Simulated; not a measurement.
**Frequency calculation of SbBr3**

SbBr3 (antimony bromide), computed with HF/STO-3G, RHF.

The geometry was optimised with HF/STO-3G. Figures and captions count atoms from 1; the log counts them from 0 in places.

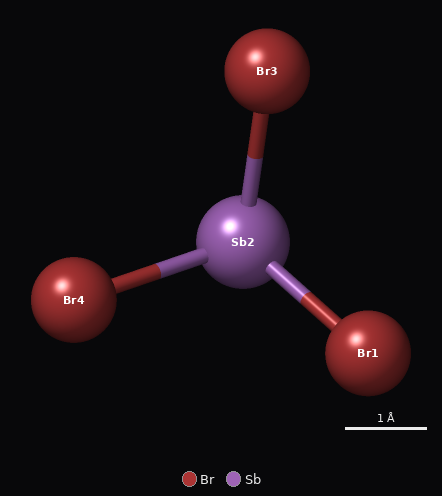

The structure (ball-and-stick view, seen at a tilt; atoms are numbered from 1 in the order of the input). Sticks mark near contacts.

## Input
```yaml
crystal:
  periodic: [false, false, false]
  atoms:
    - {symbol: Br, position_ang: [0.902945, 0.579085, 1.883287]}
    - {symbol: Sb, position_ang: [-0.881394, -0.141385, 0.308208]}
    - {symbol: Br, position_ang: [0.397070, -1.996272, -0.744754]}
    - {symbol: Br, position_ang: [-0.418611, 1.558563, -1.446741]}
basis:
  gaussian: {orbitals: STO-3G}
hamiltonian: {xc: hf}
phonons: {temperatures: {t_min: 298.15, t_max: 298.15, t_step: 1}}
```

Hardware: 1 thread of Arm Neoverse V1, 24 GiB of memory available, shared host.

Launch command:
```bash
dft run run.yaml --threads 1 --pin off --max-ram 3480MiB --events-out events.jsonl --progress --plain --runs-dir runs
```

## Log
```
Functional definition: HF
  name "HF"
  exchange = exact_x
  correlation = 0
832 factors; integrals over basis functions are off by at most 6.1e-6 eV
mean field evaluation 1: about -377841.7354 eV, gradient 1.7e1 eV
mean field evaluation 2: about -377841.7770 eV, gradient 1.7e1 eV
mean field evaluation 4: about -377843.9422 eV, gradient 7.5e-1 eV
mean field evaluation 8: about -377843.9500 eV, gradient 6.1e-6 eV
mean field -377843.94997932 eV, -13885.5090499122 hartree, gradient 3.0e-5 eV, S^2 0.000000; 0 other end points of the search recorded, 0 dependent functions left out
the calculation of the forces begins
reference -377843.94997932 eV, -13885.5090499122 hartree; 78, 78 occupied and 3, 3 virtual orbitals, 832 factors
these checks for a lower state are left out or cut short: stability, starts, cluster_reference, orbital_swaps, neighbouring_geometries, increment
832 factors; integrals over basis functions are off by at most 6.1e-6 eV
mean field evaluation 16: about -377843.9500 eV, gradient 2.6e-6 eV
mean field -377843.94995006 eV, -13885.5090488370 hartree, gradient 2.6e-6 eV, S^2 0.000000; 0 other end points of the search recorded, 0 dependent functions left out
the calculation of the forces begins
reference -377843.94995006 eV, -13885.5090488370 hartree; 78, 78 occupied and 3, 3 virtual orbitals, 832 factors
these checks for a lower state are left out or cut short: stability, starts, cluster_reference, orbital_swaps, neighbouring_geometries, increment
832 factors; integrals over basis functions are off by at most 6.1e-6 eV
mean field -377843.94994999 eV, -13885.5090488341 hartree, gradient 2.6e-6 eV, S^2 0.000000; 0 other end points of the search recorded, 0 dependent functions left out
the calculation of the forces begins
reference -377843.94994999 eV, -13885.5090488341 hartree; 78, 78 occupied and 3, 3 virtual orbitals, 832 factors
these checks for a lower state are left out or cut short: stability, starts, cluster_reference, orbital_swaps, neighbouring_geometries, increment
832 factors; integrals over basis functions are off by at most 6.1e-6 eV
mean field -377843.94997102 eV, -13885.5090496072 hartree, gradient 2.6e-6 eV, S^2 0.000000; 0 other end points of the search recorded, 0 dependent functions left out
the calculation of the forces begins
reference -377843.94997102 eV, -13885.5090496072 hartree; 78, 78 occupied and 3, 3 virtual orbitals, 832 factors
these checks for a lower state are left out or cut short: stability, starts, cluster_reference, orbital_swaps, neighbouring_geometries, increment
832 factors; integrals over basis functions are off by at most 6.1e-6 eV
mean field evaluation 32: about -377843.8961 eV, gradient 9.8e-2 eV
mean field -377843.94997104 eV, -13885.5090496080 hartree, gradient 2.6e-6 eV, S^2 0.000000; 0 other end points of the search recorded, 0 dependent functions left out
the calculation of the forces begins
reference -377843.94997104 eV, -13885.5090496080 hartree; 78, 78 occupied and 3, 3 virtual orbitals, 832 factors
these checks for a lower state are left out or cut short: stability, starts, cluster_reference, orbital_swaps, neighbouring_geometries, increment
832 factors; integrals over basis functions are off by at most 6.1e-6 eV
mean field -377843.94995285 eV, -13885.5090489394 hartree, gradient 2.6e-6 eV, S^2 0.000000; 0 other end points of the search recorded, 0 dependent functions left out
the calculation of the forces begins
reference -377843.94995285 eV, -13885.5090489394 hartree; 78, 78 occupied and 3, 3 virtual orbitals, 832 factors
these checks for a lower state are left out or cut short: stability, starts, cluster_reference, orbital_swaps, neighbouring_geometries, increment
832 factors; integrals over basis functions are off by at most 6.1e-6 eV
mean field -377843.94995277 eV, -13885.5090489364 hartree, gradient 2.6e-6 eV, S^2 0.000000; 0 other end points of the search recorded, 0 dependent functions left out
the calculation of the forces begins
reference -377843.94995277 eV, -13885.5090489364 hartree; 78, 78 occupied and 3, 3 virtual orbitals, 832 factors
these checks for a lower state are left out or cut short: stability, starts, cluster_reference, orbital_swaps, neighbouring_geometries, increment
832 factors; integrals over basis functions are off by at most 6.1e-6 eV
mean field -377843.94991795 eV, -13885.5090476567 hartree, gradient 2.6e-6 eV, S^2 0.000000; 0 other end points of the search recorded, 0 dependent functions left out
the calculation of the forces begins
reference -377843.94991795 eV, -13885.5090476567 hartree; 78, 78 occupied and 3, 3 virtual orbitals, 832 factors
these checks for a lower state are left out or cut short: stability, starts, cluster_reference, orbital_swaps, neighbouring_geometries, increment
832 factors; integrals over basis functions are off by at most 6.0e-6 eV
mean field evaluation 64: about -377843.9499 eV, gradient 2.9e-5 eV
mean field -377843.94991783 eV, -13885.5090476522 hartree, gradient 2.6e-6 eV, S^2 0.000000; 0 other end points of the search recorded, 0 dependent functions left out
the calculation of the forces begins
reference -377843.94991783 eV, -13885.5090476522 hartree; 78, 78 occupied and 3, 3 virtual orbitals, 832 factors
these checks for a lower state are left out or cut short: stability, starts, cluster_reference, orbital_swaps, neighbouring_geometries, increment
832 factors; integrals over basis functions are off by at most 6.1e-6 eV
mean field -377843.94992020 eV, -13885.5090477394 hartree, gradient 2.6e-6 eV, S^2 0.000000; 0 other end points of the search recorded, 0 dependent functions left out
the calculation of the forces begins
reference -377843.94992020 eV, -13885.5090477394 hartree; 78, 78 occupied and 3, 3 virtual orbitals, 832 factors
these checks for a lower state are left out or cut short: stability, starts, cluster_reference, orbital_swaps, neighbouring_geometries, increment
832 factors; integrals over basis functions are off by at most 6.1e-6 eV
mean field -377843.94992038 eV, -13885.5090477459 hartree, gradient 2.6e-6 eV, S^2 0.000000; 0 other end points of the search recorded, 0 dependent functions left out
the calculation of the forces begins
reference -377843.94992038 eV, -13885.5090477459 hartree; 78, 78 occupied and 3, 3 virtual orbitals, 832 factors
these checks for a lower state are left out or cut short: stability, starts, cluster_reference, orbital_swaps, neighbouring_geometries, increment
832 factors; integrals over basis functions are off by at most 6.0e-6 eV
mean field -377843.94992381 eV, -13885.5090478720 hartree, gradient 2.6e-6 eV, S^2 0.000000; 0 other end points of the search recorded, 0 dependent functions left out
the calculation of the forces begins
reference -377843.94992381 eV, -13885.5090478720 hartree; 78, 78 occupied and 3, 3 virtual orbitals, 832 factors
these checks for a lower state are left out or cut short: stability, starts, cluster_reference, orbital_swaps, neighbouring_geometries, increment
832 factors; integrals over basis functions are off by at most 6.1e-6 eV
mean field evaluation 96: about -377843.9499 eV, gradient 2.5e-6 eV
mean field -377843.94992384 eV, -13885.5090478731 hartree, gradient 2.6e-6 eV, S^2 0.000000; 0 other end points of the search recorded, 0 dependent functions left out
the calculation of the forces begins
reference -377843.94992384 eV, -13885.5090478731 hartree; 78, 78 occupied and 3, 3 virtual orbitals, 832 factors
these checks for a lower state are left out or cut short: stability, starts, cluster_reference, orbital_swaps, neighbouring_geometries, increment
832 factors; integrals over basis functions are off by at most 6.1e-6 eV
mean field -377843.94997498 eV, -13885.5090497527 hartree, gradient 2.6e-6 eV, S^2 0.000000; 0 other end points of the search recorded, 0 dependent functions left out
the calculation of the forces begins
reference -377843.94997498 eV, -13885.5090497527 hartree; 78, 78 occupied and 3, 3 virtual orbitals, 832 factors
these checks for a lower state are left out or cut short: stability, starts, cluster_reference, orbital_swaps, neighbouring_geometries, increment
832 factors; integrals over basis functions are off by at most 6.1e-6 eV
mean field -377843.94997506 eV, -13885.5090497557 hartree, gradient 2.6e-6 eV, S^2 0.000000; 0 other end points of the search recorded, 0 dependent functions left out
the calculation of the forces begins
reference -377843.94997506 eV, -13885.5090497557 hartree; 78, 78 occupied and 3, 3 virtual orbitals, 832 factors
Total energy: -377843.94997932 eV, -13885.5090499122 hartree
Atom 0 at     0.902945     0.579085     1.883287 Å, force     0.000017     0.000004     0.000019 eV/Å
Atom 1 at    -0.881394    -0.141385     0.308208 Å, force    -0.000010     0.000061    -0.000058 eV/Å
Atom 2 at     0.397070    -1.996272    -0.744754 Å, force     0.000011    -0.000022    -0.000008 eV/Å
Atom 3 at    -0.418611     1.558563    -1.446741 Å, force    -0.000018    -0.000043     0.000046 eV/Å
Dipole moment:    -0.336747    -0.054019     0.117757 e Å
Vibrations: 99.40 99.40 127.25 313.25 319.12 319.12 cm⁻¹, zero-point energy 0.079197 eV
```

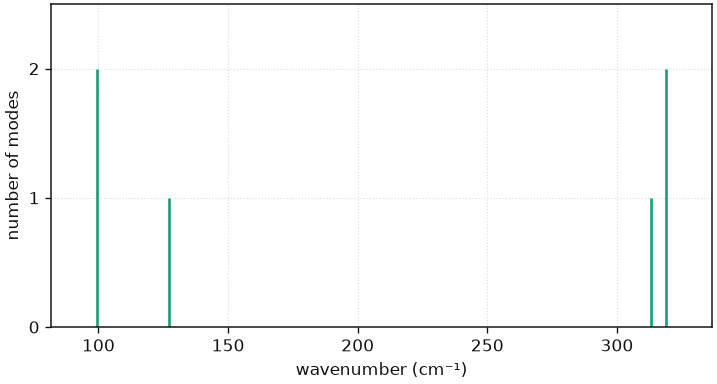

Harmonic vibrational wavenumbers from the force constants; neighbouring modes closer than 3 cm⁻¹ are counted in one stick. 6 modes from 99 to 319 cm⁻¹, none imaginary.

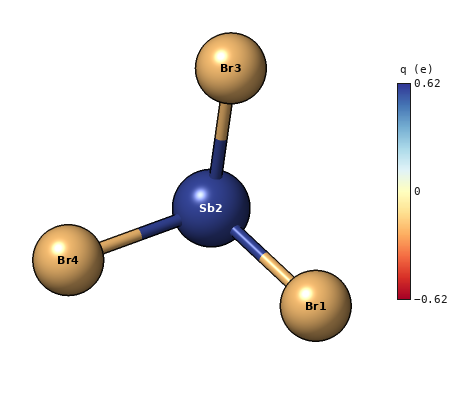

Mulliken charges, as the colour of each atom (ball-and-stick view, seen on its broad side; atoms are numbered from 1 in the order of the input). By element: Br −0.20 and Sb +0.59 e.

## Summary

- outcome: converged
- total energy: −13885.509050 hartree
- basis functions: 81
- largest force: 0.000 eV/Å
- zero-point energy: 0.002910 hartree
- dipole moment: 1.73 D
- wavenumbers, lowest and highest: 99 and 319 cm⁻¹
- wall time: 46 s
- peak memory: 0.25 GiB
